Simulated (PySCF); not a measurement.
```xyz
16

C    -1.7789    0.6165    0.6987
C    -1.2364   -0.7793    0.4429
C    -0.1247   -0.8313   -0.5975
F     0.1249   -2.1486   -0.9142
C     1.1276   -0.1890   -0.1573
C     2.4007   -0.2499    0.0863
C     1.7663    1.0921    0.2923
H    -2.6092    0.5837    1.4192
H    -1.0090    1.2865    1.1077
H    -2.1618    1.0754   -0.2267
H    -2.0361   -1.4433    0.0771
H    -0.8544   -1.2290    1.3739
H    -0.4684   -0.3238   -1.5208
H     3.3208   -0.8260    0.1199
H     1.9371    1.9022   -0.4367
H     1.5846    1.4662    1.3136
```

Geometry: PBE0-D3(BJ)/def2-SVP.

The calculation used wB97X-D/def2-SVPD, SCF density, gas phase in PySCF.

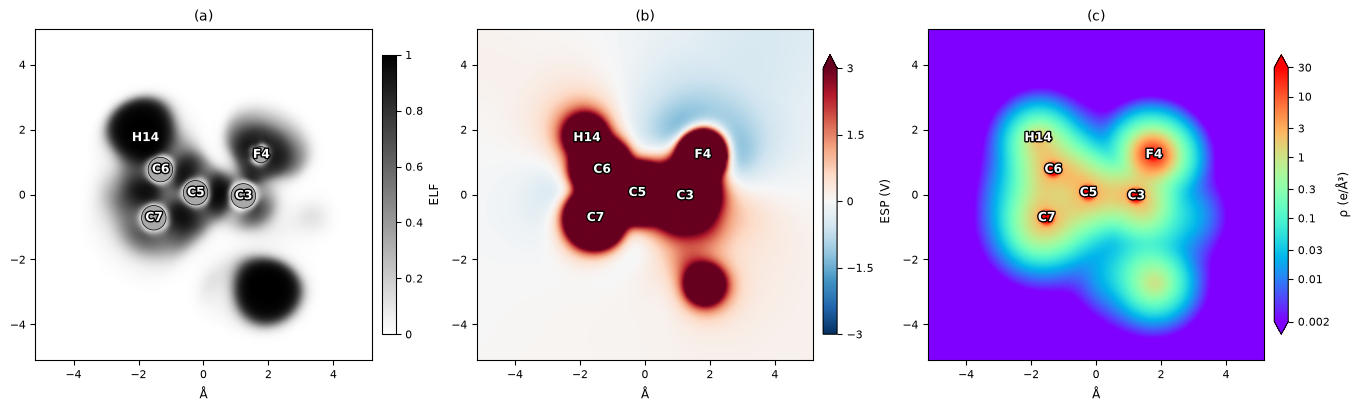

C$_{6}$H$_{9}$F. (a) electron localisation function; (b) electrostatic potential; (c) total electron density on the plane of atoms F4, C3 and C5. Grey discs cover the atomic cores in the ELF map.

**What does the map show?**

- The plane passes through C, F and H nuclei.
- C–C (1.30 Å): the density is about 2.3 e/Å³ at the midpoint; the ELF peaks at about 0.85 between the atoms; a short, multiple covalent bond.
- C–F (1.38 Å): ρ is about 2.1 e/Å³ halfway, with its minimum of 1.6 e/Å³ about 0.5 Å from C; the ELF peaks at about 0.85 between the atoms: a polar covalent bond.
- C–H (1.09 Å): ρ is about 1.9 e/Å³ halfway; the ELF climbs to about 1 towards the hydrogen, as it does in any bond to H: a covalent bond by its length.
- C–C (1.47 Å): ρ at the midpoint is about 1.8 e/Å³; the ELF peaks at about 0.95 between the atoms (a covalent bond).
- The ELF also peaks beside F4, away from the bonds: lone-pair regions.
- Outside the dense part of the molecule the potential is most negative (−1.3 V) near F4.

Time and hardware: the TDDFT wB97X-D/def2-SVPD run behind this (16 atoms in its input) took 73 s of wall time on one thread of Arm Neoverse V2, with a peak memory of 0.93 GiB. The host was shared, so the time is rough.
